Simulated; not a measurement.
**Single-point calculation, with input and output: Cd₃SeS₂**

- system: Cd₃SeS₂ (12 atoms in the cell)
- method: DFT PBE, scalar-relativistic, plane waves, PAW, no spin polarisation

The structure was made by a generator, so it may or may not be a known phase.

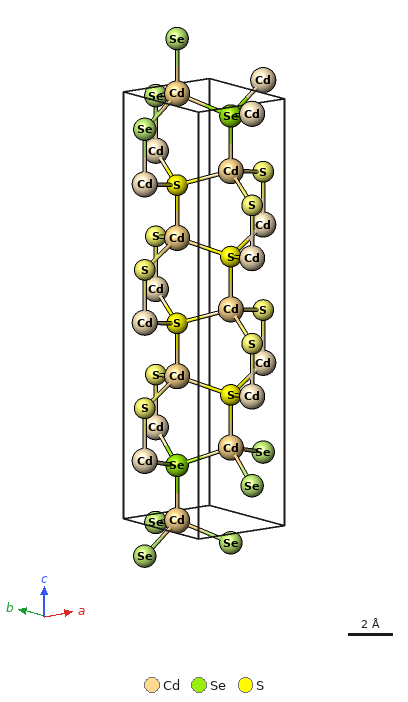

Fig. 1: The input geometry (ball-and-stick view of the cell of the calculation, seen at an oblique angle; neighbours outside the cell are drawn fainter). An atom can appear more than once, as a periodic image.

## Input
```yaml
crystal:
  lattice:
    - [4.2575171198, 2.89e-08, 0.0]
    - [-2.1287585849, 3.6871179684, 0.0]
    - [0.0, 0.0, 20.8188328]
  atoms:
    - { symbol: Cd, position: [0.3333333333, 0.6666666667, 0.001669] }
    - { symbol: Cd, position: [0.3333333333, 0.6666666667, 0.339417] }
    - { symbol: Cd, position: [0.3333333333, 0.6666666667, 0.663445] }
    - { symbol: Cd, position: [0.6666666667, 0.3333333333, 0.177618] }
    - { symbol: Cd, position: [0.6666666667, 0.3333333333, 0.501424] }
    - { symbol: Cd, position: [0.6666666667, 0.3333333333, 0.825467] }
    - { symbol: Se, position: [0.3333333333, 0.6666666667, 0.130345] }
    - { symbol: Se, position: [0.6666666667, 0.3333333333, 0.954509] }
    - { symbol: S, position: [0.3333333333, 0.6666666667, 0.46303] }
    - { symbol: S, position: [0.3333333333, 0.6666666667, 0.787079] }
    - { symbol: S, position: [0.6666666667, 0.3333333333, 0.300955] }
    - { symbol: S, position: [0.6666666667, 0.3333333333, 0.625043] }
basis:
  ecutwfc: 420
kpoints:
  mp_grid: { grid: [6, 6, 2] }
  band_path: { path: [VBM, CBM], npoints: 2 }
hamiltonian:
  xc: pbe
scf:
  occupations: { method: gaussian, width: 0.02 }
output:
  forces: false
  stress: false
  eigenvalues: true
checkpoint:
  read: start.run
  write: ck
  compress: false
  write_wavefunctions: false
  write_every: 100000
```

Command:
```bash
dft run input.yaml --threads 4 --pin off --max-ram 8192MiB --backend cpu --events-out ev --progress --plain --runs-dir out
```

## Output
```
Warning: checkpoint.read: basis.xc_grid differs: saved 2, current 1 (points along each axis for each point of the dense box; where the key is left out runs that use forces, runs that use the stress, dielectric runs by a finite field, finite-displacement phonons, runs of phonons.displacement_patterns under a GGA or a meta-GGA, phonons by method: dfpt, dielectric runs by the response, runs on support functions, runs on PAW files under a meta-GGA or a hybrid on one, runs at kind: all_electron or under a hybrid on a GGA, runs under a text's formulas of a gradient, and runs on PAW files that evaluate rPW86 or Becke's exchange or LYP's correlation can take a finer level, which can go by the root key accuracy; a number is taken as typed: the saved number, typed, holds this deck to the state's level, where the deck is accepted there); the SCF iterates at this deck's level from the saved density; a trajectory continued from that state goes on on another energy surface; basis.xc_grid: 2, typed and accepted, keeps it on the saved one
Engine: dft, x86_64-unknown-linux-gnu
Pseudopotentials: kind: paw
Pseudopotential: Cd, paw, valence charge 20, recommended cutoff 420 eV (normal), Cd.paw
Pseudopotential: Se, paw, valence charge 16, recommended cutoff 420 eV (normal), Se.paw
Pseudopotential: S, paw, valence charge 6, recommended cutoff 420 eV (normal), S.paw
Functional definition: PBE
  parameter kappa = 0.804
  parameter beta = 0.06672455060314922
  exchange = pbe_x(kappa = kappa, mu = beta*pi^2/3)
  correlation = pbe_c(beta = beta)
Crystal: 12 atoms, lattice volume = 326.813 Å³
Basis set: ecut = 420 eV, 6351 PW (Γ)
Bands: 106, of which v1, the nominal top of the filled ones, is band 88 counted from 1 (87 counted from 0)
Symmetry: 6 space group operations
Space group: P3m1 (ITA 156), of the structure as read, at distance tolerance 6.9e-5 Å
k-points: 14 of 72 (time reversal used)
Non-local potential: Cd, projectors of the file, l = 0: 3, l = 1: 2, l = 2: 2, l = 3: 1
Non-local potential: Se, projectors of the file, l = 0: 2, l = 1: 2, l = 2: 3, l = 3: 1
Non-local potential: S, projectors of the file, l = 0: 2, l = 1: 2, l = 2: 2
PAW form: soft (Blöchl's): semilocal exchange-correlation on the pseudo side does not see the compensation charge
PAW one-centre angular grid: Cd, 590 points (default); XC on 64 Gauss nodes
PAW one-centre angular grid: Se, 590 points (default); XC on 64 Gauss nodes
PAW one-centre angular grid: S, 110 points (default); XC on 64 Gauss nodes
Initial density: read from a saved state, or passed on in memory by an earlier SCF of this step, an earlier step, the calling program or the single point that the run made first
Initial wavefunctions: pseudopotential atomic-orbital guess
Functional: x = pbe(κ = 0.804, μ = 0.2195149727645171), c = pbe(β = 0.06672455060314922)
iter 1 solved again at ethr=9.22e-8 eV; its pass at ethr=3.10e-3 eV (dr2=1.62e-4 eV) is discarded
SCF iter   1: F=—  HF=-64080.828918 eV  |F-HF|=—  |Δ(HF+E_count)|=         —  Δρ=2.92e-6  dr2=4.08e-8  ethr=9.22e-8  ⟨swp⟩=3.1  Hψ=9323  notcnv=0
eigensolver tolerance schedule: the retry pair's looser diagonalisation over-reported the residual by 3980.95 of it (diagonalisation noise at 0.13 of the residual, at the tolerance the schedule requests for it); recorded, not acted on — ethr = c·dr2/N_el stays at c = 1.0e-1
preconditioner: auto → Resta (q_TF=auto, 2.461 Å⁻¹)  ε∞=4.5  [insulator: Δε(μ)=0.646 eV  Ē_g=11.383 eV  σ=0.020 eV  W_gap=1.00  n_scr=82 (ndim 8)  ℏωp=21.3 eV  f_vac=0.168  D(μ)=0.00/eV (n_scr^D=0)  ε∞_Penn≈4.5]
SCF iter   2: F=—  HF=-64080.828540 eV  |F-HF|=—  |Δ(HF+E_count)|=   3.78e-4  Δρ=1.75e-6  dr2=1.47e-8  ethr=2.32e-11  ⟨swp⟩=5.4  Hψ=4794  notcnv=0
SCF iter   3: F=-64080.828540 eV  HF=-64080.828540 eV  |F-HF|=9.58e-9  |Δ(HF+E_count)|=   2.87e-8  Δρ=8.00e-7  dr2=4.01e-9  ethr=8.32e-12  ⟨swp⟩=1.0  Hψ=3616  notcnv=0
SCF 1 converged in 3 iterations: F = -64080.828540 eV  dr2 = 4.01e-9
  greatest PAW one-centre occupation: 1.000 electrons in one spin orbital (limit 2), on the Cd atom at site 0 (counted from 0), in its partial waves of l = 0
NSCF: frozen V_eff on 34 k-points
NSCF: frozen V_eff on 34 k-points
NSCF: frozen V_eff on 18 k-points
NSCF: frozen V_eff on 4 k-points
NSCF: frozen V_eff on 4 k-points
NSCF: frozen V_eff on 4 k-points
NSCF: frozen V_eff on 4 k-points
NSCF: frozen V_eff on 4 k-points
NSCF: frozen V_eff on 3 k-points
SCF converged after 3 iterations
Free energy (F): -64080.828540 eV
Harris-Foulkes:  -64080.828540 eV  (|F-HF|=9.58e-9)
Internal energy: -64080.828540 eV  (E = F + TS)
E sigma→0 (E₀):  -64080.828540 eV
Fermi energy:    7.002330 eV
--- Per-component energies (eV) ---
  E_band       = -3907.391277
  E_kinetic    = 3688.934839
  E_local      = -31643.920527  (includes V_loc(G=0)·N_el)
  E_nonlocal   = -875.540722
  E_hartree    = 14810.370480
  E_xc         = -1654.601490
  E_vxc        = -1872.100868  (∫ρ·V_xc dr)
  E_paw        = -30725.416623  (= ΣΔE_a)
  E_vpaw       = -2825.508320  (= ΣTr[D̂ρ^β])
  E_aug_tail   = -0.001154  (compensation charges beyond the density's cutoff)
  E_ewald      = -17680.653343
  E_smearing   = -0.000000  (= −TS)
  E_closure    = -0.000000  (closes the sum)
  Σ components = -64080.828540   (vs F -64080.828540, Δ=0.00e0)
--- Band table (eV; the first three rows and the last of 14) ---
  k-point 0: bands = ["-94.9645", "-94.9328", "-94.9103", "-94.9029", "-94.8759", "-94.8509", "-56.0362", "-56.0359", "-56.0359", "-56.0045", "-56.0042", "-56.0042", "-55.9902", "-55.9764", "-55.9764", "-55.9745", "-55.9743", "-55.9743", "-55.9501", "-55.9501", "-55.9373", "-55.9205", "-55.9199", "-55.9199", "-39.8999", "-39.8943", "-39.8943", "-39.8819", "-39.8819", "-39.8458", "-39.8407", "-39.8407", "-39.8294", "-39.8294", "-5.7415", "-5.6428", "-5.6270", "-5.4660", "-5.4424", "-5.3444", "-1.2392", "-1.2392", "-1.2121", "-1.2024", "-1.2024", "-1.1779", "-1.1779", "-1.1461", "-1.1461", "-1.1265", "-1.1062", "-1.1062", "-1.0895", "-1.0620", "-1.0620", "-0.8906", "-0.8906", "-0.8491", "-0.8491", "-0.8262", "-0.8262", "-0.8155", "-0.7962", "-0.7938", "-0.7938", "-0.7910", "-0.7910", "-0.7590", "-0.7590", "-0.5026", "2.3285", "3.1618", "3.2108", "4.8505", "4.9142", "5.5808", "5.5808", "5.7423", "5.7423", "5.9323", "5.9323", "6.1534", "6.1534", "6.3554", "6.3667", "6.3667", "6.6788", "6.6788", "7.3253", "8.5477", "8.6205", "8.8553", "9.0246", "9.2701", "12.2086", "12.4588", "12.6532", "12.6532", "12.7918", "12.7918", "12.8780", "12.8780", "12.9061", "12.9846", "13.1105", "13.3193"]
  k-point 1: bands = ["-94.9645", "-94.9328", "-94.9103", "-94.9029", "-94.8759", "-94.8509", "-56.0362", "-56.0359", "-56.0359", "-56.0045", "-56.0042", "-56.0042", "-55.9902", "-55.9764", "-55.9764", "-55.9745", "-55.9743", "-55.9743", "-55.9501", "-55.9501", "-55.9373", "-55.9205", "-55.9199", "-55.9199", "-39.8999", "-39.8943", "-39.8943", "-39.8819", "-39.8819", "-39.8458", "-39.8407", "-39.8407", "-39.8294", "-39.8294", "-5.7318", "-5.6870", "-5.5447", "-5.5433", "-5.4059", "-5.3514", "-1.2392", "-1.2392", "-1.2088", "-1.2024", "-1.2024", "-1.1777", "-1.1777", "-1.1556", "-1.1464", "-1.1464", "-1.1061", "-1.1061", "-1.0621", "-1.0621", "-0.9933", "-0.9824", "-0.8905", "-0.8905", "-0.8498", "-0.8498", "-0.8250", "-0.8250", "-0.7961", "-0.7961", "-0.7893", "-0.7893", "-0.7590", "-0.7590", "-0.6227", "-0.5821", "2.5312", "2.6127", "3.9927", "3.9955", "5.5836", "5.5836", "5.7114", "5.7315", "5.7315", "5.8322", "5.9522", "5.9522", "6.1345", "6.1345", "6.3749", "6.3749", "6.6777", "6.6777", "7.8519", "7.8958", "8.8479", "8.9036", "9.0395", "9.2583", "12.3095", "12.4185", "12.6435", "12.6592", "12.6592", "12.7441", "12.7441", "12.9449", "13.0303", "13.0303", "13.0689", "13.0689"]
  k-point 2: bands = ["-94.9645", "-94.9328", "-94.9103", "-94.9029", "-94.8759", "-94.8509", "-56.0362", "-56.0359", "-56.0359", "-56.0045", "-56.0043", "-56.0042", "-55.9902", "-55.9765", "-55.9764", "-55.9745", "-55.9744", "-55.9743", "-55.9502", "-55.9501", "-55.9373", "-55.9205", "-55.9200", "-55.9199", "-39.8999", "-39.8943", "-39.8943", "-39.8819", "-39.8819", "-39.8458", "-39.8407", "-39.8407", "-39.8294", "-39.8293", "-5.6607", "-5.5712", "-5.5556", "-5.4163", "-5.3953", "-5.3085", "-1.2055", "-1.2038", "-1.1689", "-1.1649", "-1.1633", "-1.1395", "-1.1375", "-1.1079", "-1.1034", "-1.0926", "-1.0734", "-1.0633", "-1.0413", "-1.0268", "-1.0176", "-0.9065", "-0.8892", "-0.8756", "-0.8639", "-0.8476", "-0.8363", "-0.8239", "-0.8099", "-0.7910", "-0.7902", "-0.7872", "-0.7548", "-0.7010", "-0.6835", "-0.4522", "2.4896", "3.1855", "3.2208", "4.4131", "4.4362", "4.7425", "5.0131", "5.1937", "5.2792", "5.3031", "5.4864", "5.6945", "5.7935", "5.8549", "5.9655", "6.1178", "6.1998", "6.4726", "8.4986", "9.2207", "9.2685", "9.6709", "9.8379", "10.1454", "11.8723", "11.8992", "11.9983", "12.1033", "12.1388", "12.8717", "13.0182", "13.0345", "13.0997", "13.2170", "13.2688", "13.5575"]
  k-point 13: bands = ["-94.9645", "-94.9328", "-94.9103", "-94.9029", "-94.8758", "-94.8508", "-56.0362", "-56.0361", "-56.0361", "-56.0044", "-56.0044", "-56.0044", "-55.9902", "-55.9766", "-55.9766", "-55.9745", "-55.9745", "-55.9745", "-55.9503", "-55.9503", "-55.9373", "-55.9205", "-55.9201", "-55.9201", "-39.8998", "-39.8944", "-39.8943", "-39.8819", "-39.8819", "-39.8458", "-39.8407", "-39.8407", "-39.8293", "-39.8293", "-5.3174", "-5.3132", "-5.2849", "-5.2612", "-5.2535", "-5.2306", "-1.1547", "-1.1035", "-1.0848", "-1.0608", "-1.0334", "-1.0241", "-1.0191", "-1.0142", "-0.9985", "-0.9689", "-0.9537", "-0.9332", "-0.8967", "-0.8892", "-0.8888", "-0.8593", "-0.8580", "-0.8520", "-0.8395", "-0.8248", "-0.8109", "-0.8070", "-0.7979", "-0.7749", "-0.4061", "-0.4033", "-0.3825", "-0.3768", "-0.3699", "-0.3649", "2.5604", "2.5827", "2.7465", "2.7902", "2.8801", "2.9473", "3.5509", "3.7297", "4.1665", "4.2525", "4.7204", "4.7953", "4.8151", "4.9239", "4.9578", "4.9600", "5.4125", "5.4329", "10.4720", "10.4743", "10.9709", "10.9791", "11.0893", "11.1024", "11.1030", "11.3359", "12.3988", "12.4167", "12.6107", "12.6395", "13.0110", "13.0252", "13.2129", "13.4866", "13.4893", "13.5540"]
```

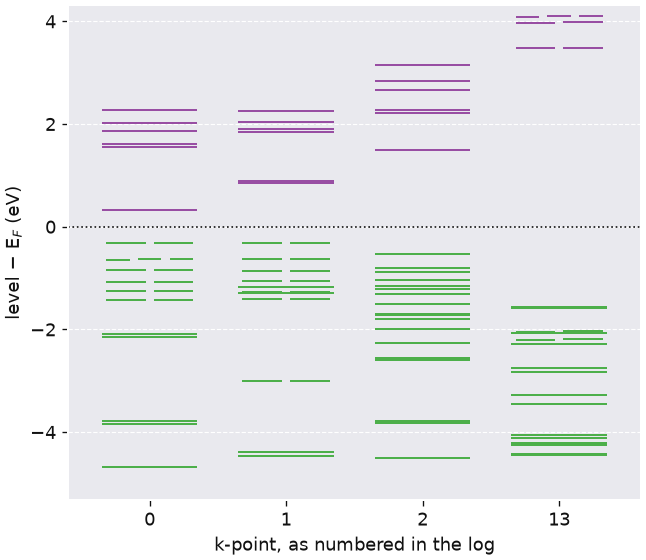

Fig. 2: Kohn–Sham levels near the Fermi level (dotted) at the few k-points that the log prints; levels within 0.02 eV of each other stand side by side. Among these points the highest filled and lowest empty levels are 0.65 eV apart, which is the gap on the mesh.

## Key numbers

| quantity | value |
| --- | --- |
| outcome | converged |
| space group (tolerance 0.01 Å) | P3m1 (156) |
| electrons treated | 176 |
| free energy | −64080.8285 eV |
| Fermi energy | 7.002 eV |
| gap on the k-point mesh | 0.65 eV |
| gap on the band path | 0.65 eV |
| hardware | 4 threads of AMD EPYC (Zen 3), 32 GiB of memory available, shared host |
| wall time | 46 s (CPU time 3 min) |
| peak memory | 1.5 GiB |
